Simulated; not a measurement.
**Single-point calculation, with input and output: YRu$_{2}$Si$_{2}$**

The run: single-point calculation of YRu$_{2}$Si$_{2}$ (I4/mmm, 5 atoms in the cell). Method and program: DFT PBEsol, scalar-relativistic, plane waves, PAW, no spin polarisation.

It belongs to a series of runs on one base structure; here: states of the whole zone by energy, transport at constant relaxation time. Figures and captions count atoms from 1; the log counts them from 0 in places.

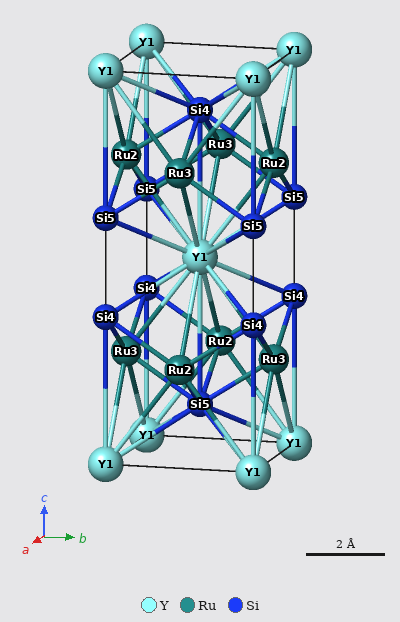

The structure as given in the input (ball-and-stick view of the cell 2 times as large as that of the calculation, set on its symmetry axes, seen slightly off an axis; atoms are numbered from 1 in the order of the input).

Results in brief

```json
{"quantity": "outcome", "value": "converged"}
{"quantity": "space group (tolerance 0.01 Å)", "value": "I4/mmm (139)"}
{"quantity": "electrons treated", "value": "51"}
{"quantity": "free energy", "value": "−16675.3822 eV"}
{"quantity": "Fermi energy", "value": "14.650 eV"}
{"quantity": "gap on the k-point mesh", "value": "none (metallic)"}
{"quantity": "pressure", "value": "−1.34 GPa"}
{"quantity": "largest force (length of the vector)", "value": "0.082 eV/Å"}
{"quantity": "hardware", "value": "8 threads of AMD EPYC (Zen 5), 32 GiB of memory available, shared host"}
{"quantity": "wall time", "value": "66 s (CPU time 8.7 min)"}
{"quantity": "peak memory", "value": "1.5 GiB"}
```

Input
```yaml
crystal:
  lattice:
    - [-1.9883978536, 1.9883978536, 5.2072399235]
    - [1.9883978536, -1.9883978536, 5.2072399235]
    - [1.9883978536, 1.9883978536, -5.2072399235]
  atoms:
    - { symbol: "Y", position: [0.0, 0.0, 0.0] }
    - { symbol: Ru, position: [0.75, 0.25, 0.5] }
    - { symbol: Ru, position: [0.25, 0.75, 0.5] }
    - { symbol: Si, position: [0.374, 0.374, 0.0] }
    - { symbol: Si, position: [0.626, 0.626, 0.0] }
basis:
  ecutwfc: 420
  ecutrho_ratio: 4
kpoints:
  mp_grid: { grid: [10, 10, 10] }
hamiltonian:
  xc: pbesol
scf:
  occupations: { method: gaussian, width: 0.05 }
output:
  forces: true
  stress: true
  eigenvalues: true
  states_by_energy: { minimum_broadening: 0.05 }
```

Launch command:
```bash
dft run input.yaml --threads 8 --pin off --max-ram 15360MiB --backend cpu --events-out ev --progress --plain --runs-dir out
```

Log
```
basis.fft_grid_basis auto: the FFT boxes are laid along the combinations [[1, 0, 1], [0, 1, 1], [0, 0, 1]] of the cell's own vectors, 3.977, 3.977 and 5.918 Å long. The dense box has 27×27×40 points. Along the cell's own vectors, as sized, it would have 40×40×40, 2.19 times as many. Of the 16 symmetry operations that the crystal satisfies within crystal.symmetry.tolerance (time reversal apart; of a slab, those that keep its plane) the dense box along the cell's own vectors carries 16, and the one as laid loses 12 of those. basis.fft_grid_basis: typed keeps the cell's own vectors: state it where this run's energies or levels are differenced outside the engine with another run's, or held beside a run that keeps those vectors.
Engine: dft, x86_64-unknown-linux-gnu
Pseudopotentials: kind: paw
Pseudopotential: Y, paw, valence charge 11, recommended cutoff 420 eV (normal), Y.paw
Pseudopotential: Ru, paw, valence charge 16, recommended cutoff 420 eV (normal), Ru.paw
Pseudopotential: Si, paw, valence charge 4, recommended cutoff 420 eV (normal), Si.paw
Functional definition: PBEsol
  exchange = pbesol_x
  correlation = pbesol_c
Crystal: 5 atoms, lattice volume = 82.352 Å³
Basis set: ecut = 420 eV, 1613 PW (Γ), FFT grids on a1+a3, a2+a3, a3, exchange–correlation on 54×54×80 points (8 copies of the dense FFT grid, shifted against one another)
Bands: 31, of which v1, the nominal top of the filled ones, is band 26 counted from 1 (25 counted from 0)
Symmetry: 16 space group operations
Space group: I4/mmm (ITA 139), of the structure as read, at distance tolerance 4.4e-5 Å
k-points: 102 of 1000
Non-local potential: Y, projectors of the file, l = 0: 3, l = 1: 2, l = 2: 2, l = 3: 1
Non-local potential: Ru, projectors of the file, l = 0: 3, l = 1: 2, l = 2: 2, l = 3: 1
Non-local potential: Si, projectors of the file, l = 0: 2, l = 1: 2, l = 2: 2
PAW form: soft (Blöchl's): semilocal exchange-correlation on the pseudo side does not see the compensation charge
PAW frozen core: Y, regenerated for the run's functional, and the local potential with it (the file was generated under x = pbe(κ = 0.804, μ = 0.2195149727645171), c = pbe(β = 0.06672455060314922))
PAW frozen core: Ru, regenerated for the run's functional, and the local potential with it (the file was generated under x = pbe(κ = 0.804, μ = 0.2195149727645171), c = pbe(β = 0.06672455060314922))
PAW frozen core: Si, regenerated for the run's functional, and the local potential with it (the file was generated under x = pbe(κ = 0.804, μ = 0.2195149727645171), c = pbe(β = 0.06672455060314922))
PAW one-centre angular grid: Y, 590 points (default); XC on 64 Gauss nodes
PAW one-centre angular grid: Ru, 590 points (default); XC on 64 Gauss nodes
PAW one-centre angular grid: Si, 110 points (default); XC on 64 Gauss nodes
Initial density: superposition of atomic densities (neutral atoms: chi_scale 0, normalization atom), corrected by the library's trained network
Initial wavefunctions: pseudopotential atomic-orbital guess
Functional: x = pbesol(κ = 0.804, μ = 0.12345679012345678), c = pbesol(β = 0.046)
SCF iter   1: F=—  HF=-16675.389898 eV  |F-HF|=—  |Δ(HF+E_count)|=         —  Δρ=6.84e-3  dr2=5.56e-2  ethr=1.77e-3  ⟨swp⟩=6.0  Hψ=12768  notcnv=0
preconditioner: auto → Kerker (q_TF=auto, 2.519 Å⁻¹)  [metal: Δε(μ)=0.010 eV  Ē_g=9.156 eV  σ=0.050 eV  W_gap=0.11  n_scr=24 (ndim 8)  ℏωp=23.5 eV  f_vac=0.000  D(μ)=3.66/eV (n_scr^D=32)]
SCF iter   2: F=—  HF=-16675.383850 eV  |F-HF|=—  |Δ(HF+E_count)|=   6.05e-3  Δρ=2.93e-3  dr2=1.02e-2  ethr=1.09e-4  ⟨swp⟩=1.8  Hψ=4141  notcnv=0  defer=4
SCF iter   3: F=—  HF=-16675.382345 eV  |F-HF|=—  |Δ(HF+E_count)|=   1.50e-3  Δρ=5.57e-4  dr2=3.67e-4  ethr=2.00e-5  ⟨swp⟩=2.0  Hψ=3917  notcnv=0  defer=4
SCF iter   4: F=—  HF=-16675.382260 eV  |F-HF|=—  |Δ(HF+E_count)|=   8.46e-5  Δρ=1.25e-4  dr2=1.26e-5  ethr=7.20e-7  ⟨swp⟩=2.0  Hψ=4582  notcnv=0  defer=4
SCF iter   5: F=—  HF=-16675.382236 eV  |F-HF|=—  |Δ(HF+E_count)|=   2.44e-5  Δρ=4.01e-5  dr2=1.40e-6  ethr=2.47e-8  ⟨swp⟩=2.2  Hψ=5436  notcnv=0  defer=4
SCF iter   6: F=-16675.382236 eV  HF=-16675.382236 eV  |F-HF|=1.54e-8  |Δ(HF+E_count)|=   6.47e-8  Δρ=7.47e-6  dr2=4.42e-8  ethr=1.96e-10  ⟨swp⟩=6.2  Hψ=14183  notcnv=0
SCF 1 converged in 6 iterations: F = -16675.382236 eV  dr2 = 4.42e-8
  greatest PAW one-centre occupation: 0.999 electrons in one spin orbital (limit 2), on the Ru atom at site 2 (counted from 0), in its partial waves of l = 0
```

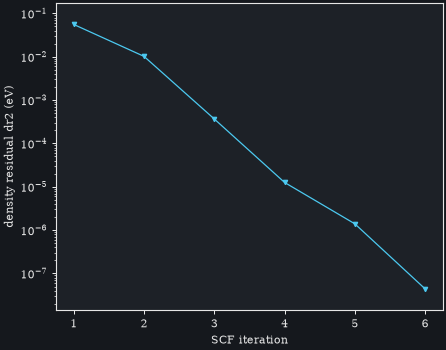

Convergence of the self-consistent field: density residual dr2 against the SCF iteration. The residual falls at every step.

```
NSCF: frozen V_eff on 8 k-points
SCF converged after 6 iterations
Free energy (F): -16675.382236 eV
Harris-Foulkes:  -16675.382236 eV  (|F-HF|=1.54e-8)
Internal energy: -16675.377910 eV  (E = F + TS)
E sigma→0 (E₀):  -16675.380073 eV
Entropy (-TS):   -0.004326 eV (-0.865 meV/atom)
Fermi energy:    14.650074 eV
--- Per-component energies (eV) ---
  E_band       = -354.309677
  E_kinetic    = 1425.253651
  E_local      = -4751.853550  (includes V_loc(G=0)·N_el)
  E_nonlocal   = 793.981200
  E_hartree    = 1730.193228
  E_xc         = -665.208068
  E_vxc        = -775.983238  (∫ρ·V_xc dr)
  E_paw        = -10571.387632  (= ΣΔE_a)
  E_vpaw       = -506.083640  (= ΣTr[D̂ρ^β])
  E_aug_tail   = -0.000338  (compensation charges beyond the density's cutoff)
  E_ewald      = -4637.074888
  E_core_change = 0.718486  (= ΣΔE_core)
  E_smearing   = -0.004326  (= −TS)
  E_closure    = 0.000000  (closes the sum)
  Σ components = -16675.382236   (vs F -16675.382236, Δ=0.00e0)
--- Forces (eV/Å), atoms counted from 1 ---
  atom   1  Y      0.00000000     0.00000000     0.00000000
  atom   2  Ru     0.00000000     0.00000000     0.00000000
  atom   3  Ru    -0.00000000    -0.00000000     0.00000000
  atom   4  Si     0.00000000    -0.00000000    -0.08237461
  atom   5  Si     0.00000000    -0.00000000     0.08237461
  max |Σ_I F_I| component: 2.78e-17 eV/Å
--- Stress (GPa, compression-positive) ---
        3.534618       0.000000      -0.000000
        0.000000       3.534618      -0.000000
        0.000000      -0.000000     -11.080680
  P = ⅓ Tr σ = -1.3371 GPa (-13.371 kbar)
--- Band table (eV; the first three rows and the last of 102) ---
  k-point 0: bands = ["-57.3687", "-57.2995", "-27.5952", "-27.5952", "-27.5484", "-27.4252", "-27.3406", "-27.2599", "-27.2599", "-7.5883", "-7.5883", "-7.5286", "4.3931", "7.2467", "8.8760", "10.6348", "10.6348", "10.7668", "11.6352", "13.2077", "13.2077", "13.6350", "13.6804", "14.3396", "14.7358", "14.7358", "15.2312", "16.7555", "17.7069", "17.8697", "17.8697"]
  k-point 1: bands = ["-57.3654", "-57.3027", "-27.6000", "-27.5606", "-27.5478", "-27.4209", "-27.3445", "-27.2968", "-27.2566", "-7.6024", "-7.5990", "-7.5261", "4.5827", "7.3117", "9.0830", "10.3439", "10.7610", "10.9815", "11.5388", "12.7277", "13.3661", "13.6560", "13.6647", "14.3042", "14.6002", "14.6396", "15.0148", "16.3259", "16.7539", "18.1873", "18.4477"]
  k-point 2: bands = ["-57.3566", "-57.3113", "-27.6126", "-27.5478", "-27.4692", "-27.4098", "-27.3911", "-27.3546", "-27.2479", "-7.6363", "-7.6270", "-7.5197", "5.0750", "7.4707", "9.4857", "10.0041", "11.1049", "11.3991", "11.4756", "11.7266", "13.4336", "13.4485", "13.4573", "14.1922", "14.2025", "14.5092", "14.6133", "15.5758", "16.9366", "18.7480", "18.8756"]
  k-point 101: bands = ["-57.3687", "-57.2995", "-27.5952", "-27.5952", "-27.5855", "-27.3871", "-27.3405", "-27.2599", "-27.2599", "-7.5865", "-7.5865", "-7.5444", "5.4434", "5.7773", "9.0710", "10.5469", "10.5469", "10.8003", "11.2737", "12.3949", "12.8691", "12.8691", "14.7502", "15.1894", "15.4212", "15.4212", "16.7555", "16.8449", "17.4089", "18.4225", "18.4225"]
```

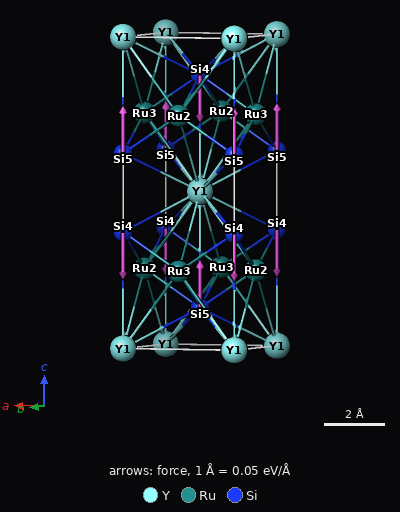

Forces on the atoms as pink arrows (ball-and-stick view of the cell 2 times as large as that of the calculation, set on its symmetry axes, seen at an oblique angle; atoms are numbered from 1 in the order of the input). The largest act on Si4, Si5 (0.08 eV/Å). The geometry is not a stationary point of this energy.

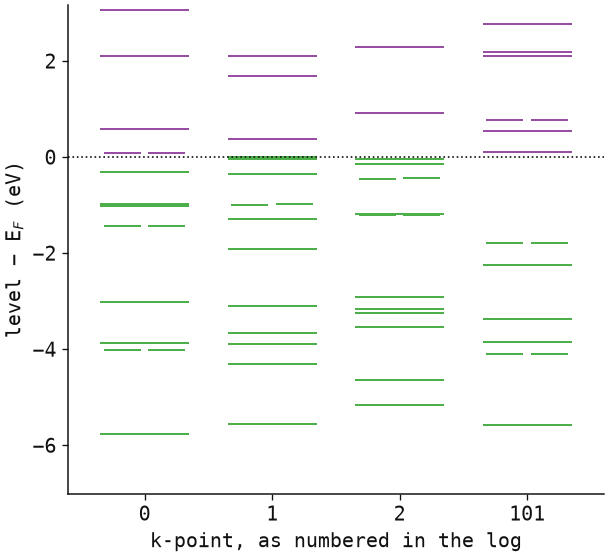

Kohn–Sham levels near the Fermi level (dotted) at the few k-points that the log prints; levels within 0.02 eV of each other stand side by side. The system is metallic on the full mesh.
